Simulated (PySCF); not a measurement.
# One shape, several levels: C5H9N (valeronitrile)

Wanted: a comparison of 6 runs (HF/STO-3G, HF/3-21G, HF/6-31+G*, B3LYP/6-31G*, B3LYP/pcseg-1, B3LYP/aug-cc-pVDZ) of C5H9N (valeronitrile). 

Program for the calculation: PySCF 2.14.0.

**1. The molecule**

The species is C5H9N (15 atoms), meant as a singlet with charge 0. As SMILES, `CCCCC#N`. The coordinates come from a PBE0-D4/def2-TZVP relaxation. This is one conformer, not always the lowest.

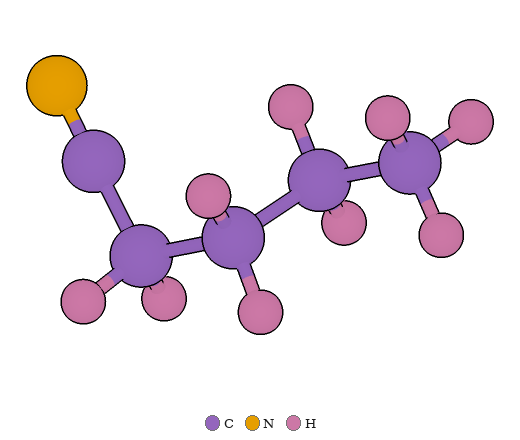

Viewed from a chosen angle; carbon purple, nitrogen amber, hydrogen pink.

**2. Energy and forces at HF/STO-3G (run 1)**

input.py

```python
import pyscf.grad
from pyscf import gto, scf

mol = gto.Mole()
mol.atom = '''
C     -2.123977     2.281221    -2.539338
C     -1.438289     0.678072    -0.260914
C      1.026764    -0.747047    -0.624120
C      1.759524    -2.372230     1.650468
C      2.197430    -0.877324     3.915947
N      2.540982     0.339678     5.682671
H     -3.903229     3.282946    -2.243899
H     -0.665354     3.694282    -2.919702
H     -2.329560     1.122271    -4.238127
H     -1.291987     1.875988     1.419902
H     -2.956911    -0.677108     0.125081
H      0.883277    -1.992811    -2.269315
H      2.556422     0.586817    -1.022531
H      0.267699    -3.743321     2.067379
H      3.477209    -3.451415     1.256498
'''
mol.verbose = 4
mol.max_memory = 1860
mol.unit = 'bohr'
mol.basis = 'sto-3g'
mol.charge = 0
mol.build()

calc0 = scf.RHF(mol)
calc0.conv_tol = 1e-10
calc0.kernel()
if not calc0.converged:
    calc0 = calc0.newton().run(calc0.mo_coeff, calc0.mo_occ)

etot = calc0.e_tot
print('E = %.10f Eh' % etot)
grad = calc0.Gradients().kernel()
dip = calc0.dip_moment()
pop, q = calc0.mulliken_pop()
```

On the command line:

```console
$ OMP_NUM_THREADS=1 python input.py
```

Standard output:

```text
PySCF version 2.14.0

[... 67 lines left out ...]
converged SCF energy = -246.009904491802
[... 12 lines left out ...]
Dipole moment(X, Y, Z, Debye): -0.61136, -1.52910, -2.67495
[... 16 lines left out ...]
pop of  3 C 1s            1.99181
pop of  3 C 2s            1.16667
pop of  3 C 2px           1.03702
pop of  3 C 2py           0.98497
pop of  3 C 2pz           0.92742
pop of  4 C 1s            1.99489
pop of  4 C 2s            1.06290
pop of  4 C 2px           0.95936
pop of  4 C 2py           0.95769
pop of  4 C 2pz           0.95280
pop of  5 N 1s            1.99748
pop of  5 N 2s            1.76493
pop of  5 N 2px           1.06364
pop of  5 N 2py           1.13631
pop of  5 N 2pz           1.24223
pop of  6 H 1s            0.93862
pop of  7 H 1s            0.94181
pop of  8 H 1s            0.94373
pop of  9 H 1s            0.93856
pop of  10 H 1s           0.94646
pop of  11 H 1s           0.93798
pop of  12 H 1s           0.93652
pop of  13 H 1s           0.91067
pop of  14 H 1s           0.90889
 ** Mulliken atomic charges  **
charge of    0C =     -0.17285
charge of    1C =     -0.09577
charge of    2C =     -0.08804
charge of    3C =     -0.10789
charge of    4C =      0.07237
charge of    5N =     -0.20459
charge of    6H =      0.06138
charge of    7H =      0.05819
charge of    8H =      0.05627
charge of    9H =      0.06144
charge of   10H =      0.05354
charge of   11H =      0.06202
charge of   12H =      0.06348
charge of   13H =      0.08933
charge of   14H =      0.09111
```

It took 8.7 s on 1 thread of Intel Xeon at 2.50GHz (Skylake/Cascade Lake), shared host; peak memory 0.12 GiB.

**3. Energy and gradient at HF/3-21G (run 2)**

calc.py

```python
from pyscf import gto

mol = gto.M(
    atom='''
C       -1.123960       1.207170      -1.343760
C       -0.761110       0.358820      -0.138070
C        0.543340      -0.395320      -0.330270
C        0.931100      -1.255330       0.873390
C        1.162830      -0.464260       2.072230
N        1.344630       0.179750       3.007140
H       -2.065500       1.737260      -1.187420
H       -0.352090       1.954930      -1.545040
H       -1.232750       0.593880      -2.242720
H       -0.683690       0.992730       0.751380
H       -1.564730      -0.358310       0.066190
H        0.467410      -1.054550      -1.200870
H        1.352800       0.310530      -0.541100
H        0.141660      -1.980880       1.094010
H        1.840060      -1.826410       0.664910
''',
    max_memory=1860,
    verbose=3,
    basis='3-21g',
)

calc0 = mol.RHF()
calc0.conv_tol = 1e-10
calc0.kernel()
if not calc0.converged:
    calc0 = calc0.newton().run(calc0.mo_coeff, calc0.mo_occ)

e_tot = calc0.e_tot
print('E = %.10f Eh' % e_tot)
grad = calc0.nuc_grad_method().kernel()
calc0.analyze()
```

On the command line:

```console
$ OMP_NUM_THREADS=1 python calc.py
```

Standard output:

```text
converged SCF energy = -247.648997431516
[... 15 lines left out ...]
MO #6   energy= -11.1639361483178  occ= 2
[... 5 lines left out ...]
MO #12  energy= -0.702605957231475 occ= 2
[... 5 lines left out ...]
MO #18  energy= -0.528261909691305 occ= 2
[... 5 lines left out ...]
MO #24  energy= 0.207220785363959  occ= 0
[... 5 lines left out ...]
MO #30  energy= 0.339979727689589  occ= 0
[... 5 lines left out ...]
MO #36  energy= 0.43711797009203   occ= 0
[... 5 lines left out ...]
MO #42  energy= 0.914303033526498  occ= 0
[... 5 lines left out ...]
MO #48  energy= 1.08180043744505   occ= 0
[... 5 lines left out ...]
MO #54  energy= 1.26757057378117   occ= 0
[... 5 lines left out ...]
MO #60  energy= 1.42262924512517   occ= 0
[... 5 lines left out ...]
MO #66  energy= 1.6136960122744    occ= 0
[... 5 lines left out ...]
MO #72  energy= 3.29552831211938   occ= 0
[... 16 lines left out ...]
Dipole moment(X, Y, Z, Debye): -0.80733, -1.84242, -3.38734
```

Run time: 9 s. Hardware: 1 thread of Intel Xeon at 2.50GHz (Skylake/Cascade Lake), shared host; peak memory 0.15 GiB.

Runs 3 to 5 aren't shown in full; the table further down has their settings and results.

**4. Energy and gradient at B3LYP/aug-cc-pVDZ (run 6)**

job.py

```python
from pyscf import gto, dft

system = gto.M(
    atom='''
C       -1.123960       1.207170      -1.343760
C       -0.761110       0.358820      -0.138070
C        0.543340      -0.395320      -0.330270
C        0.931100      -1.255330       0.873390
C        1.162830      -0.464260       2.072230
N        1.344630       0.179750       3.007140
H       -2.065500       1.737260      -1.187420
H       -0.352090       1.954930      -1.545040
H       -1.232750       0.593880      -2.242720
H       -0.683690       0.992730       0.751380
H       -1.564730      -0.358310       0.066190
H        0.467410      -1.054550      -1.200870
H        1.352800       0.310530      -0.541100
H        0.141660      -1.980880       1.094010
H        1.840060      -1.826410       0.664910
''',
    spin=0,
    max_memory=1860,
    basis='aug-cc-pvdz',
    charge=0,
    verbose=4,
)

calc0 = dft.RKS(system, xc='b3lyp')
calc0.grids.level = 5
calc0.conv_tol = 1e-10
calc0.kernel()
if not calc0.converged:
    calc0 = calc0.newton().run(calc0.mo_coeff, calc0.mo_occ)

etot = calc0.e_tot
print(f'total energy: {etot:.8f} hartree')
grad = calc0.nuc_grad_method().kernel()
calc0.analyze()
```

On the command line:

```console
$ OMP_NUM_THREADS=1 python job.py
```

Standard output:

```text
PySCF version 2.14.0

[... 104 lines left out ...]
Two-electron Coulomb Energy =          334.686750621306942
[... 21 lines left out ...]
MO #19  energy= -0.365500128722275 occ= 2
[... 19 lines left out ...]
MO #39  energy= 0.0895913436896034 occ= 0
[... 19 lines left out ...]
MO #59  energy= 0.208038282580559  occ= 0
[... 19 lines left out ...]
MO #79  energy= 0.374431483530331  occ= 0
[... 19 lines left out ...]
MO #99  energy= 0.560461404143259  occ= 0
[... 19 lines left out ...]
MO #119 energy= 0.745958065348425  occ= 0
[... 19 lines left out ...]
MO #139 energy= 1.07337556980105   occ= 0
[... 19 lines left out ...]
MO #159 energy= 1.57779518759308   occ= 0
[... 19 lines left out ...]
MO #179 energy= 1.95432508254378   occ= 0
[... 19 lines left out ...]
MO #199 energy= 2.40043033985228   occ= 0
[... 19 lines left out ...]
MO #219 energy= 3.32262002777189   occ= 0
[... 198 lines left out ...]
pop of  12 H 2py          0.00061
pop of  12 H 2pz          0.00030
pop of  12 H 3px          0.00032
pop of  12 H 3py          0.00040
pop of  12 H 3pz          0.00059
pop of  13 H 1s           0.85750
pop of  13 H 2s           0.00343
pop of  13 H 3s           0.00271
pop of  13 H 2px          0.00065
pop of  13 H 2py          0.00090
pop of  13 H 2pz          0.00037
pop of  13 H 3px          0.00038
pop of  13 H 3py          0.00040
pop of  13 H 3pz          0.00064
pop of  14 H 1s           0.85240
pop of  14 H 2s           0.00368
pop of  14 H 3s           0.00257
pop of  14 H 2px          0.00091
pop of  14 H 2py          0.00065
pop of  14 H 2pz          0.00040
pop of  14 H 3px          0.00024
pop of  14 H 3py          0.00055
pop of  14 H 3pz          0.00070
 ** Mulliken atomic charges  **
charge of    0C =     -0.30733
charge of    1C =     -0.16989
charge of    2C =     -0.16181
charge of    3C =     -0.20091
charge of    4C =      0.11695
charge of    5N =     -0.24612
charge of    6H =      0.10796
charge of    7H =      0.10137
charge of    8H =      0.09801
charge of    9H =      0.10256
charge of   10H =      0.08928
charge of   11H =      0.09832
charge of   12H =      0.10068
charge of   13H =      0.13302
charge of   14H =      0.13790
Dipole moment(X, Y, Z, Debye): -0.88680, -1.87497, -3.51091
```

It took 13 min on 1 thread of Intel Xeon at 2.50GHz (Skylake/Cascade Lake), shared host; peak memory 1.8 GiB.

**5. The series**

| run | level | integration grid | energy (Eh) | dipole moment (D) | HOMO energy (eV) | LUMO energy (eV) | wall time |
| --- | --- | --- | --- | --- | --- | --- | --- |
| 1 | HF/STO-3G | – | -246.009904 | 3.14 | -10.79 | 9.88 | 8.7 s |
| 2 | HF/3-21G | – | -247.648997 | 3.94 | -12.17 | 5.64 | 9 s |
| 3 | HF/6-31+G* (spherical functions) | – | -249.034523 | 4.28 | -12.34 | 1.72 | 66 s |
| 4 | B3LYP/6-31G* (spherical functions) | 5 | -250.690337 | 3.83 | -8.66 | 1.01 | 1.8 min |
| 5 | B3LYP/pcseg-1 | 5 | -250.653411 | 3.96 | -8.94 | 0.39 | 2.4 min |
| 6 | B3LYP/aug-cc-pVDZ | 5 | -250.722151 | 4.08 | -8.93 | -0.54 | 13 min |

**6. Summary of results**

| quantity | value |
| --- | --- |
| run 6: total energy | -250.72215 Eh |
| run 6: dipole moment | 4.08 D |
| run 6: HOMO energy | -8.93 eV |
| run 6: LUMO energy | -0.54 eV |
| run 6: HOMO–LUMO gap | 8.39 eV |
| run 6: largest force on an atom | 1.421 eV/Å |

In words: The dipole moment (its size) runs from 3.14 D (HF/STO-3G) to 4.28 D (HF/6-31+G*). The HOMO–LUMO gap runs from 8.39 eV (B3LYP/aug-cc-pVDZ) to 20.67 eV (HF/STO-3G). The two ends differ in method and basis. In run 1 the basis is minimal, so the values are rough. All runs together took 18 min, the longest 13 min.
